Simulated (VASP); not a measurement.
# Gap, carriers and strain in PbF2, part 7 of 10

Aim: the gap of PbF2, the masses at its band edges and their response to strain. The cell is generated by rule, not measured, and may not be a known phase.

VASP 6.6.1, plane waves and PAW; the level of theory is named at each step.

So far, least gap on mesh and path (eV): step 3 (bands on a dense mesh, PBE) 3.31; step 5 (bands with spin-orbit coupling, PBE, spin-orbit coupling) 3.13; step 8 (bands on the mesh of the strain series, PBE) 3.32; step 10 (bands of the strained cell, strain hydrostatic -0.5 %, PBE) 3.32.

**12. Bands of the strained cell, strain hydrostatic 0.5 %**

Level of this step: PBE; plane waves and PAW (Pb_d, F); invented cell (VASP).

Input file INCAR:

```
SYSTEM = PbF2
PREC = Accurate
ENCUT = 520
EDIFF = 1E-06
NELM = 100
ISMEAR = 0
SIGMA = 0.02
LREAL = .FALSE.
ALGO = Normal
GGA = PE
NBANDS = 27
LORBIT = 11
LWAVE = .FALSE.
LCHARG = .FALSE.
KPAR = 4
ISIF = 2
```

Input file POSCAR:

```
PbF2
1.0
    3.5816397532      0.0000000000      0.0000000000
   -1.7908198766      3.1017910131      0.0000000000
    0.0000000000      0.0000000000      5.8388992500
Pb F
1 2
Direct
    0.0000000000      0.0000000000      0.0000000000
    0.3333333330      0.6666666670      0.2222435860
    0.6666666670      0.3333333330      0.7777564140
```

Input file KPOINTS:

```
Automatic mesh
0
Gamma
10 10 6
0 0 0
```

Input file KPOINTS_OPT:

```
Line mode
16
Line-mode
Reciprocal
  0.00000000   0.00000000   0.00000000 GAMMA
  0.50000000   0.00000000   0.00000000 M

  0.50000000   0.00000000   0.00000000 M
  0.33333333   0.33333333   0.00000000 K

  0.33333333   0.33333333   0.00000000 K
  0.00000000   0.00000000   0.00000000 GAMMA

  0.00000000   0.00000000   0.00000000 GAMMA
  0.00000000   0.00000000   0.50000000 A

  0.00000000   0.00000000   0.50000000 A
  0.50000000   0.00000000   0.50000000 L

  0.50000000   0.00000000   0.50000000 L
  0.33333333   0.33333333   0.50000000 H

  0.33333333   0.33333333   0.50000000 H
  0.00000000   0.00000000   0.50000000 A

  0.50000000   0.00000000   0.50000000 L
  0.50000000   0.00000000   0.00000000 M

  0.33333333   0.33333333   0.00000000 K
  0.33333333   0.33333333   0.50000000 H
```

Potentials, in the order of the species: Pb_d and F (PBE family, release 64).

Started as:

```
mpirun -np 4 vasp_std
```

Log:

```text
[... set-up lines as in an earlier step ...]
 entering main loop
       N       E                     dE             d eps       ncg     rms          rms(c)
DAV:   1     0.295041816754E+03    0.29504E+03   -0.13678E+04  3937   0.111E+03
DAV:   2     0.129485986058E+02   -0.28209E+03   -0.25872E+03  4076   0.344E+02
DAV:   3    -0.147770743244E+02   -0.27726E+02   -0.27435E+02  4738   0.114E+02
DAV:   4    -0.155480127117E+02   -0.77094E+00   -0.77023E+00  4756   0.204E+01
[...]
DAV:  11    -0.135265249470E+02   -0.10975E-05   -0.16663E-04  4602   0.988E-02    0.115E-02
DAV:  12    -0.135265294624E+02   -0.45154E-05   -0.20504E-05  4389   0.283E-02    0.507E-03
DAV:  13    -0.135265290991E+02    0.36321E-06   -0.52794E-06  5079   0.142E-02
   1 F= -.13526529E+02 E0= -.13526529E+02  d E =-.482285E-19
 Start KPOINTS_OPT (optional k-point list driver)
k-point batch [1-72\144]
       N       E                     dE             ncg
DAV:   1     0.252674810787E+04   -0.36472E+05     3921
DAV:   2    -0.173171006956E+05   -0.19844E+05     4035
DAV:   3    -0.194363780087E+05   -0.21193E+04     4638
DAV:   4    -0.194975825816E+05   -0.61205E+02     4748
[...]
DAV:   8    -0.194996270330E+05   -0.38363E-04     4392
DAV:   9    -0.194996270342E+05   -0.12022E-05     3696
DAV:  10    -0.194996270344E+05   -0.20147E-06     3146
k-point batch [73-144\144]
       N       E                     dE             ncg
DAV:   1     0.247345060434E+04   -0.64235E+05     3896
DAV:   2    -0.173678150120E+05   -0.19841E+05     4137
DAV:   3    -0.194678355042E+05   -0.21000E+04     4592
DAV:   4    -0.195292228237E+05   -0.61387E+02     4752
[...]
DAV:   8    -0.195313118565E+05   -0.50493E-04     4180
DAV:   9    -0.195313118589E+05   -0.24203E-05     3513
DAV:  10    -0.195313118592E+05   -0.22532E-06     2800
```

Run time: 70 s. Hardware: 4 MPI ranks of Intel Xeon Platinum 8259CL at 2.50GHz (Skylake/Cascade Lake), shared host; peak memory 1.2 GiB.

Parts of OUTCAR (step 12):

```text
  Total        3.5407381      3.5407381     -0.1395308      0.0000000      0.0000000      0.0000000
  in kB       87.4538570     87.4538570     -3.4463171      0.0000000      0.0000000      0.0000000
  external PRESSURE =      57.1537990 kB  Pullay stress =       0.0000000 kB

 POSITION                                       TOTAL-FORCE (eV/Angst)
 -----------------------------------------------------------------------------------
      0.00000      0.00000      0.00000         0.000000      0.000000      0.000000
     -0.00000      2.06786      1.29766        -0.000000      0.000000     -0.001472
      1.79082      1.03393      4.54124         0.000000     -0.000000      0.001472
 -----------------------------------------------------------------------------------
    total drift:                                0.000000     -0.000000     -0.000000

  FREE ENERGIE OF THE ION-ELECTRON SYSTEM (eV)
  ---------------------------------------------------
  free  energy   TOTEN  =       -13.5265290991 eV

  energy  without entropy=      -13.5265290991  energy(sigma->0) =      -13.52652910

[... 2 parts as in an earlier step ...]

[... 1 further part left out ...]
[key lines of the parts left out:]
E-fermi :   0.3498
```

The electronic bands at the labelled points (eV, zero at the valence-band top; v1 is the highest filled band, c1 the lowest empty one):

```tsv
point	v4	v3	v2	v1	c1	c2	c3	c4
Γ	-2.37	-2.37	-2.35	-1.41	3.86	7.92	8.78	8.78
M	-3.03	-2.33	-2.29	-0.22	3.73	6.84	7.95	10.09
K	-3.28	-2.41	-2.41	-0.03	5.10	5.10	7.10	10.89
Γ	-2.37	-2.37	-2.35	-1.41	3.86	7.92	8.78	8.78
A	-2.59	-2.36	-2.36	-1.05	3.31	8.78	8.78	9.83
L	-2.92	-2.37	-2.29	-0.28	3.79	6.51	7.95	9.69
H	-3.34	-2.31	-2.31	0.00	5.11	5.11	6.75	11.20
A	-2.59	-2.36	-2.36	-1.05	3.31	8.78	8.78	9.83
jump to L	-2.92	-2.37	-2.29	-0.28	3.79	6.51	7.95	9.69
M	-3.03	-2.33	-2.29	-0.22	3.73	6.84	7.95	10.09
jump to K	-3.28	-2.41	-2.41	-0.03	5.10	5.10	7.10	10.89
H	-3.34	-2.31	-2.31	0.00	5.11	5.11	6.75	11.20
```

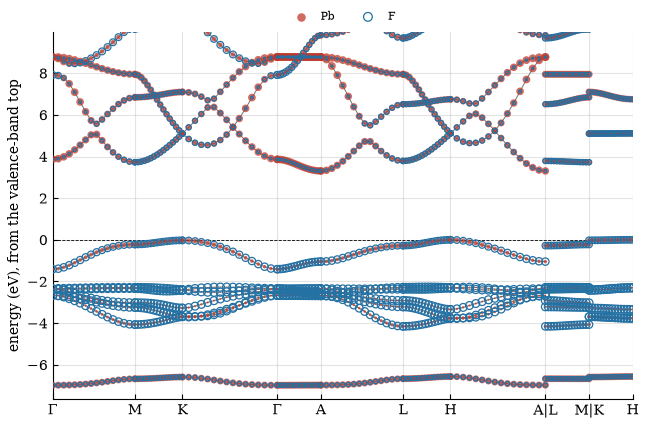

Electronic bands along the path; dots are coloured as in the legend, and their area grows with the weight.

For the least gap on mesh and path, step 8 gave 3.32 eV; this run, with strain hydrostatic 0.5 %, gives 3.31 eV.

**13. Strained cell, atoms relaxed, strain along x -0.5 %**

INCAR, as its differences from that of step 12:

```diff
@@ -10,3 +10,3 @@
 GGA = PE
-NBANDS = 27
+NBANDS = 20
 LORBIT = 11
@@ -15,2 +15,5 @@
 KPAR = 4
+IBRION = 2
+NSW = 30
 ISIF = 2
+EDIFFG = -0.003
```

Input file POSCAR:

```
PbF2
1.0
    3.5460015468      0.0000000000      0.0000000000
   -1.7730007734      3.0863592170      0.0000000000
    0.0000000000      0.0000000000      5.8098500000
Pb F
1 2
Direct
    0.0000000000      0.0000000000      0.0000000000
    0.3333333330      0.6666666670      0.2255258324
    0.6666666670      0.3333333330      0.7744741676
```

KPOINTS is that of step 12.

Started as:

```
mpirun -np 4 vasp_std
```

Log:

```text
[... set-up lines as in an earlier step ...]
 entering main loop
       N       E                     dE             d eps       ncg     rms          rms(c)
DAV:   1     0.308541689580E+03    0.30854E+03   -0.14494E+04  6896   0.151E+03
DAV:   2     0.152884269284E+02   -0.29325E+03   -0.27734E+03  7448   0.424E+02
DAV:   3    -0.145374354713E+02   -0.29826E+02   -0.29482E+02  8268   0.148E+02
DAV:   4    -0.154715308271E+02   -0.93410E+00   -0.93340E+00  7512   0.285E+01
[...]
DAV:  11    -0.134699544244E+02   -0.35175E-04   -0.14368E-04  7608   0.116E-01    0.961E-03
DAV:  12    -0.134699580907E+02   -0.36663E-05   -0.15873E-05  7660   0.312E-02    0.311E-03
DAV:  13    -0.134699580197E+02    0.71023E-07   -0.23156E-06  6464   0.123E-02
   1 F= -.13469958E+02 E0= -.13469958E+02  d E =-.134700E+02
[... from here on, the cycles between the ionic steps are left out ...]
   2 F= -.13470117E+02 E0= -.13470117E+02  d E =-.159371E-03
   3 F= -.13470278E+02 E0= -.13470278E+02  d E =-.320083E-03
   4 F= -.13470278E+02 E0= -.13470278E+02  d E =-.320318E-03
   5 F= -.13470285E+02 E0= -.13470285E+02  d E =-.674459E-05
   6 F= -.13470292E+02 E0= -.13470292E+02  d E =-.134549E-04
[...]
reached required accuracy - stopping structural energy minimisation
```

It took 2.3 min on 4 MPI ranks; peak memory 1.3 GiB; 8.2 min of CPU time.

OUTCAR, selected parts (step 13):

```text
  Total        3.7944280      3.7464959     -0.1143543      0.0000000     -0.0026813      0.0000000
  in kB       95.6107187     94.4029434     -2.8814616      0.0000000     -0.0675626      0.0000000
  external PRESSURE =      62.3774002 kB  Pullay stress =       0.0000000 kB

 POSITION                                       TOTAL-FORCE (eV/Angst)
 -----------------------------------------------------------------------------------
      0.00000      0.00000      0.00000        -0.000000      0.000000      0.000000
     -0.00000      2.05225      1.31610         0.000000      0.001218      0.000537
      1.77300      1.03411      4.49375         0.000000     -0.001218     -0.000537
 -----------------------------------------------------------------------------------
    total drift:                               -0.000000      0.000000      0.000000

  FREE ENERGIE OF THE ION-ELECTRON SYSTEM (eV)
  ---------------------------------------------------
  free  energy   TOTEN  =       -13.4702917929 eV

  energy  without entropy=      -13.4702917929  energy(sigma->0) =      -13.47029179

[... 1 part as in an earlier step ...]

[... 3 further parts left out ...]
[key lines of the parts left out:]
E-fermi :   0.4724
```

The run keeps the 4 symmetry operations of its start, so it cannot find a distortion of lower symmetry.

Relaxation path:

```tsv
step	energy less that of the first step (eV)	largest force (eV/Å)
1	0.0000	0.0439
2	-0.0002	0.0314
3	-0.0003	0.0074
4	-0.0003	0.0074
5	-0.0003	0.0057
6	-0.0003	0.0013
```

Final coordinates:

```cif
data_structure
_symmetry_space_group_name_H-M 'P 1'
_symmetry_Int_Tables_number 1
_cell_length_a 3.5460
_cell_length_b 3.5594
_cell_length_c 5.8098
_cell_angle_alpha 90.000
_cell_angle_beta 90.000
_cell_angle_gamma 119.876
_cell_volume 63.58
loop_
_atom_site_label
_atom_site_type_symbol
_atom_site_fract_x
_atom_site_fract_y
_atom_site_fract_z
_atom_site_occupancy
Pb1 Pb 0.00000 0.00000 0.00000 1
F2 F 0.33247 0.66494 0.22653 1
F3 F 0.66753 0.33506 0.77347 1
```

First to last step the energy falls by 0.000 eV; the largest move, 0.008 Å, is that of F3 and 1 other atom alike.

**14. Bands of the strained cell, strain along x -0.5 %**

INCAR, as its differences from that of step 13:

```diff
@@ -10,3 +10,3 @@
 GGA = PE
-NBANDS = 20
+NBANDS = 27
 LORBIT = 11
@@ -15,5 +15,2 @@
 KPAR = 4
-IBRION = 2
-NSW = 30
 ISIF = 2
-EDIFFG = -0.003
```

Input file POSCAR:

```
PbF2
1.0
    3.5460015468      0.0000000000      0.0000000000
   -1.7730007734      3.0863592170      0.0000000000
    0.0000000000      0.0000000000      5.8098500000
Pb F
1 2
Direct
    0.0000000000      0.0000000000      0.0000000000
    0.3324706120      0.6649412250      0.2265293210
    0.6675293880      0.3350587750      0.7734706790
```

KPOINTS is that of step 13.

Input file KPOINTS_OPT:

```
Line mode
16
Line-mode
Reciprocal
  0.00000000   0.00000000   0.00000000 GAMMA
 -0.66500417   0.33250208   0.00000000 X

 -0.66500417   0.33250208   0.00000000 X
 -0.50000000   0.00000000   0.00000000 S

 -0.50000000   0.00000000   0.00000000 S
 -0.50000000   0.00000000   0.50000000 R

 -0.50000000   0.00000000   0.50000000 R
 -0.66500417   0.33250208   0.50000000 A

 -0.66500417   0.33250208   0.50000000 A
  0.00000000   0.00000000   0.50000000 Z

  0.00000000   0.00000000   0.50000000 Z
  0.00000000   0.00000000   0.00000000 GAMMA

  0.00000000   0.00000000   0.00000000 GAMMA
  0.00000000  -0.50000000   0.00000000 Y

  0.00000000  -0.50000000   0.00000000 Y
 -0.33499583  -0.33250208   0.00000000 X1

 -0.33499583  -0.33250208   0.00000000 X1
 -0.33499583  -0.33250208   0.50000000 A1

 -0.33499583  -0.33250208   0.50000000 A1
  0.00000000  -0.50000000   0.50000000 T

  0.00000000  -0.50000000   0.50000000 T
  0.00000000  -0.50000000   0.00000000 Y

  0.00000000   0.00000000   0.50000000 Z
  0.00000000  -0.50000000   0.50000000 T
```

Started as:

```
mpirun -np 4 vasp_std
```

Log:

```text
[... set-up lines as in an earlier step ...]
 entering main loop
       N       E                     dE             d eps       ncg     rms          rms(c)
DAV:   1     0.297927349186E+03    0.29793E+03   -0.13692E+04  9343   0.112E+03
DAV:   2     0.132414146506E+02   -0.28469E+03   -0.26045E+03  9744   0.344E+02
DAV:   3    -0.147010669888E+02   -0.27942E+02   -0.27641E+02 11193   0.114E+02
DAV:   4    -0.154872630760E+02   -0.78620E+00   -0.78546E+00 11310   0.205E+01
[...]
DAV:  11    -0.134702867018E+02    0.56150E-05   -0.18105E-04 10976   0.103E-01    0.116E-02
DAV:  12    -0.134702910774E+02   -0.43757E-05   -0.19895E-05 10760   0.281E-02    0.480E-03
DAV:  13    -0.134702908220E+02    0.25541E-06   -0.51224E-06 11540   0.143E-02
   1 F= -.13470291E+02 E0= -.13470291E+02  d E =-.331298E-50
 Start KPOINTS_OPT (optional k-point list driver)
k-point batch [1-172\192]
       N       E                     dE             ncg
DAV:   1     0.648026764895E+04   -0.13381E+06     9359
DAV:   2    -0.408755666233E+05   -0.47356E+05     9764
DAV:   3    -0.459125859249E+05   -0.50370E+04    11080
DAV:   4    -0.460607131195E+05   -0.14813E+03    11210
[...]
DAV:   8    -0.460657238030E+05   -0.13425E-03    10080
DAV:   9    -0.460657238063E+05   -0.33000E-05     8601
DAV:  10    -0.460657238067E+05   -0.47981E-06     6918
k-point batch [173-192\192]
       N       E                     dE             ncg
DAV:   1     0.128786852845E+06   -0.12909E+05     1097
DAV:   2     0.123222713610E+06   -0.55641E+04     1123
DAV:   3     0.122621909898E+06   -0.60080E+03     1319
DAV:   4     0.122604295626E+06   -0.17614E+02     1277
[...]
DAV:   8     0.122603724985E+06   -0.19620E-04     1254
DAV:   9     0.122603724984E+06   -0.10772E-05     1055
DAV:  10     0.122603724984E+06   -0.46697E-07      806
```

The job ended after 2.2 min (4 MPI ranks; peak memory 1.9 GiB; 7.8 min of CPU time).

From OUTCAR (step 14):

```text
  Total        3.7820148      3.7455458     -0.1257226      0.0000000      0.0014036      0.0000000
  in kB       95.2979359     94.3790029     -3.1679163      0.0000000      0.0353673      0.0000000
  external PRESSURE =      62.1696741 kB  Pullay stress =       0.0000000 kB

 POSITION                                       TOTAL-FORCE (eV/Angst)
 -----------------------------------------------------------------------------------
      0.00000      0.00000      0.00000        -0.000000      0.000000      0.000000
     -0.00000      2.05225      1.31610         0.000000      0.001314      0.000669
      1.77300      1.03411      4.49375        -0.000000     -0.001314     -0.000669
 -----------------------------------------------------------------------------------
    total drift:                                0.000000     -0.000000      0.000000

  FREE ENERGIE OF THE ION-ELECTRON SYSTEM (eV)
  ---------------------------------------------------
  free  energy   TOTEN  =       -13.4702908220 eV

  energy  without entropy=      -13.4702908220  energy(sigma->0) =      -13.47029082

[... 1 part as in an earlier step ...]

[... 2 further parts left out ...]
[key lines of the parts left out:]
E-fermi :   0.5790
```

The run ends at a pressure of 6.22 GPa, with forces up to 0.0015 eV/Å.

**15. Strained cell, atoms relaxed, strain along x 0.5 %**

INCAR, as its differences from that of step 14:

```diff
@@ -10,3 +10,3 @@
 GGA = PE
-NBANDS = 27
+NBANDS = 20
 LORBIT = 11
@@ -15,2 +15,5 @@
 KPAR = 4
+IBRION = 2
+NSW = 30
 ISIF = 2
+EDIFFG = -0.003
```

Input file POSCAR:

```
PbF2
1.0
    3.5816397532      0.0000000000      0.0000000000
   -1.7908198766      3.0863592170      0.0000000000
    0.0000000000      0.0000000000      5.8098500000
Pb F
1 2
Direct
    0.0000000000      0.0000000000      0.0000000000
    0.3333333330      0.6666666670      0.2255258324
    0.6666666670      0.3333333330      0.7744741676
```

KPOINTS is that of step 14.

Started as:

```
mpirun -np 4 vasp_std
```

Log:

```text
[... set-up lines as in an earlier step ...]
 entering main loop
       N       E                     dE             d eps       ncg     rms          rms(c)
DAV:   1     0.306765321366E+03    0.30677E+03   -0.14600E+04  6908   0.151E+03
DAV:   2     0.144977540402E+02   -0.29227E+03   -0.27719E+03  7572   0.421E+02
DAV:   3    -0.146352578768E+02   -0.29133E+02   -0.28823E+02  8280   0.146E+02
DAV:   4    -0.155297383914E+02   -0.89448E+00   -0.89390E+00  7508   0.280E+01
[...]
DAV:  11    -0.135078715146E+02   -0.34136E-04   -0.15148E-04  7680   0.118E-01    0.927E-03
DAV:  12    -0.135078754352E+02   -0.39206E-05   -0.15224E-05  7832   0.309E-02    0.312E-03
DAV:  13    -0.135078754128E+02    0.22391E-07   -0.22858E-06  6516   0.128E-02
   1 F= -.13507875E+02 E0= -.13507875E+02  d E =-.135079E+02
[... from here on, the cycles between the ionic steps are left out ...]
   2 F= -.13508049E+02 E0= -.13508049E+02  d E =-.173860E-03
   3 F= -.13508229E+02 E0= -.13508229E+02  d E =-.353478E-03
   4 F= -.13508229E+02 E0= -.13508229E+02  d E =-.353375E-03
   5 F= -.13508236E+02 E0= -.13508236E+02  d E =-.703073E-05
   6 F= -.13508243E+02 E0= -.13508243E+02  d E =-.142495E-04
[...]
reached required accuracy - stopping structural energy minimisation
```

Run time: 2.4 min. Hardware: 4 MPI ranks; peak memory 1.3 GiB; 8.6 min of CPU time.

Parts of OUTCAR (step 15):

```text
  Total        3.5925998      3.6426483     -0.1369753      0.0000000      0.0033126      0.0000000
  in kB       89.6243734     90.8729298     -3.4171151      0.0000000      0.0826385      0.0000000
  external PRESSURE =      59.0267294 kB  Pullay stress =       0.0000000 kB

 POSITION                                       TOTAL-FORCE (eV/Angst)
 -----------------------------------------------------------------------------------
      0.00000      0.00000      0.00000         0.000000      0.000000      0.000000
     -0.00000      2.06278      1.30390        -0.000000     -0.001013     -0.000833
      1.79082      1.02358      4.50595         0.000000      0.001013      0.000833
 -----------------------------------------------------------------------------------
    total drift:                               -0.000000      0.000000     -0.000000

  FREE ENERGIE OF THE ION-ELECTRON SYSTEM (eV)
  ---------------------------------------------------
  free  energy   TOTEN  =       -13.5082430371 eV

  energy  without entropy=      -13.5082430371  energy(sigma->0) =      -13.50824304

[... 2 parts as in an earlier step ...]

[... 2 further parts left out ...]
[key lines of the parts left out:]
E-fermi :   0.4897
```

The steps of the relaxation:

```tsv
step	energy less that of the first step (eV)	largest force (eV/Å)
1	0.0000	0.0460
2	-0.0002	0.0329
3	-0.0004	0.0074
4	-0.0004	0.0076
5	-0.0004	0.0058
6	-0.0004	0.0013
```

Final coordinates:

```
Pb F
1.0
     3.58164    0.00000    0.00000
    -1.79082    3.08636    0.00000
     0.00000    0.00000    5.80985
Pb F
1 2
Direct
  0.00000 0.00000 0.00000
  0.33418 0.66835 0.22443
  0.66582 0.33165 0.77557
```

First to last step the energy falls by 0.000 eV; the largest move, 0.008 Å, is that of F3 and 1 other atom alike.

(Continued in part 8 of 10.)

[Lines on the potential files, build, host, timing and source positions are cut from VASP's logs without a mark.]

[Logs are printed without paths, hosts, clocks, repeated set-up lines and the standing remarks that a program may print on its own settings, such as how far it seeks lower states.]

[Hosts, paths, dates, database ids (printed as entryN), source tags and the programs' standing remarks are cut or masked in the printed files.]

[In band tables of VASP the shares of atoms and orbitals are scaled to a sum of 1 inside the atoms' spheres.]
